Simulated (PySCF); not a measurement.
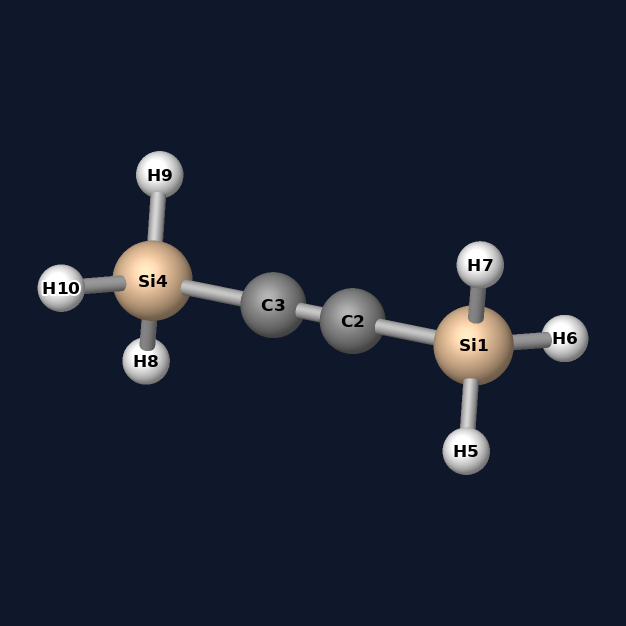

Every bond is drawn as one stick. The geometry was computed by an optimisation with GFN2-xTB. No frequency run is at hand to confirm it as a minimum. Computed with PBE0/pcSseg-1 (PySCF 2.14.0).

**Which bond has the highest Mayer bond order?**

C2–C3, 2.48, at a length of 1.211 Å.

List the Mayer bond orders of C2–C3, Si1–C2, Si1–H5 (one bond of each equivalent set).

```csv
bond,Mayer order,length (Å)
C2–C3,2.48,1.211
Si1–C2,0.96,1.849
Si1–H5,0.94,1.465
```

The geometry is semi-empirical. Around Si such bond lengths and angles can be off by a tenth of an ångström or more and by several degrees, and values that hang on the shape move with them.

Cost: the PBE0/pcSseg-1 NMR shielding run behind this (10 atoms in its input) took 5.5 s of wall time on one thread (processor not recorded).
